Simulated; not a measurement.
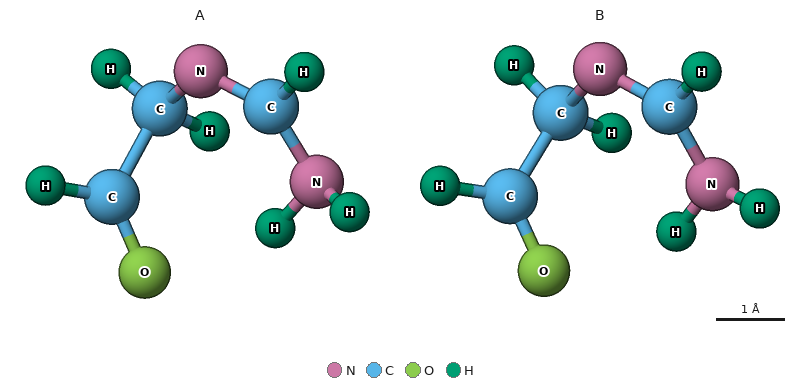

Two geometries of C₃H₆N₂O, drawn at one scale. One is the start of a relaxation, the other its converged end. Style: ball-and-stick. Shown at a tilt.

All numbers below come from RKS B3LYP/6-31G*. Settings: no spin polarisation; force threshold 0.015 eV/Å; at most 40 steps.

Question: Which one is relaxed?

Answer: Structure B is the relaxed one. The run was meant to prepare an end point of a later path (inversion) calculation, from a guessed geometry; whether the relaxed structure still is that end point isn't judged here. The largest move after the best rigid fit is that of an H atom, 0.21 Å. Largest moves by element: H 0.21 Å, O 0.12 Å, N 0.07 Å, C 0.07 Å. Among the contacts that change: C–N 1.392 → 1.471 Å, C–H 1.038 → 1.095 Å, C–H 1.139 → 1.093 Å, H–N 1.059 → 1.016 Å. Bond angles that change, for instance: N–C–H 115.2° → 108.0°, C–N–H 111.0° → 118.1°, C–N–C 121.7° → 116.9°. Over 10 geometry steps the energy falls by 9.62 kcal/mol. Largest force component: 4 eV/Å at the start, 0.0026 eV/Å at the end. The run took 25 s on 2 threads of Intel(R) Xeon(R) Platinum 8488C (Sapphire Rapids), with other jobs on the host, peak memory 0.24 GiB.
